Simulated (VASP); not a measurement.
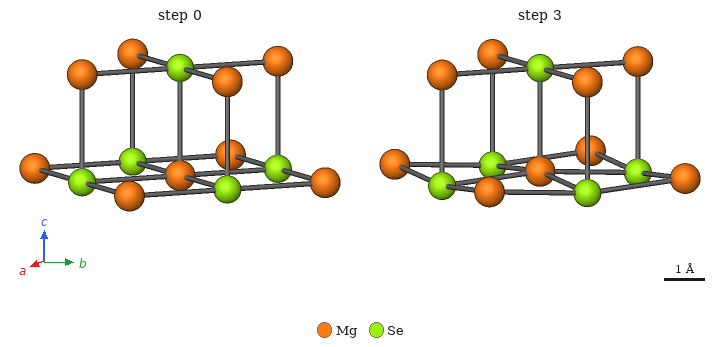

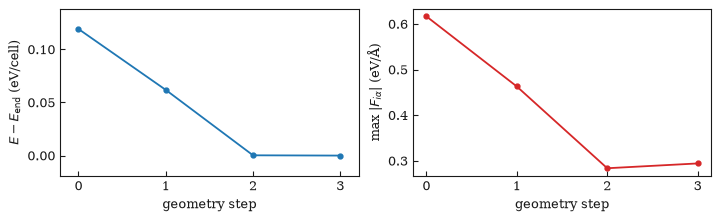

First and last geometry of a relaxation of a slab of composition MgSe, with the history of the run. The picture is a ball-and-stick view of the atoms within 4.2 Å of the atom that moves most (axes of the 1 × 2 repeat of the cell, outlined in the plane, without the vacuum), seen slightly off an axis.

The run lets the atoms move in a fixed cell.

All numbers below come from VASP, Kohn-Sham DFT of a periodic cell, r2SCAN with rVV10, VASP PAW PBE potentials, recommended.

Input
```
SYSTEM = MgSe
ALGO = Normal
BPARAM = 11.95
CPARAM = 0.0093
DIPOL = 0.5 0.5 0.500
EDIFF = 1E-6
EDIFFG = -0.01
ENCUT = 520
IBRION = 2
IDIPOL = 3
ISIF = 2
ISMEAR = 0
IVDW_NL = 2
KPAR = 4
LASPH = .TRUE.
LCHARG = .FALSE.
LDIPOL = .TRUE.
LMIXTAU = .TRUE.
LREAL = .FALSE.
LUSE_VDW = .TRUE.
LWAVE = .FALSE.
METAGGA = R2SCAN
NELM = 120
NSW = 90
PREC = Accurate
SIGMA = 0.03
```

Command:
```bash
cat potpaw_PBE.64/Mg/POTCAR potpaw_PBE.64/Se/POTCAR > POTCAR
mpirun -np 4 vasp_std > vasp.out
```

### Read the history and describe the run.

The run was cut off at its time limit before the relaxation converged, so the last structure is only a point on the way. The largest moves relative to the layer's centre, 0.11 Å, are those of Mg atoms. By element the largest moves are Mg 0.11 Å, Se 0.09 Å. The cell stays as it was. Some distances before and after: Mg–Se 2.724 → 2.614 Å, Mg–Se 2.724 → 2.809 Å, Mg–Se 2.724 → 2.732 Å. Bond angles that change, for instance: Mg–Se–Mg 180.0° → 171.6°, Se–Mg–Se 180.0° → 171.6°, Se–Mg–Se 90.0° → 94.2°. Over 3 geometry steps the energy falls by 0.119 eV per cell of the calculation. The largest force component goes from 0.62 to 0.29 eV/Å.

The VASP run behind this (12 atoms in its input) was stopped at its time limit after 52 min of wall time on 4 MPI ranks of Intel Xeon 6975P-C (Granite Rapids). The host was shared with other jobs, which can slow a run.
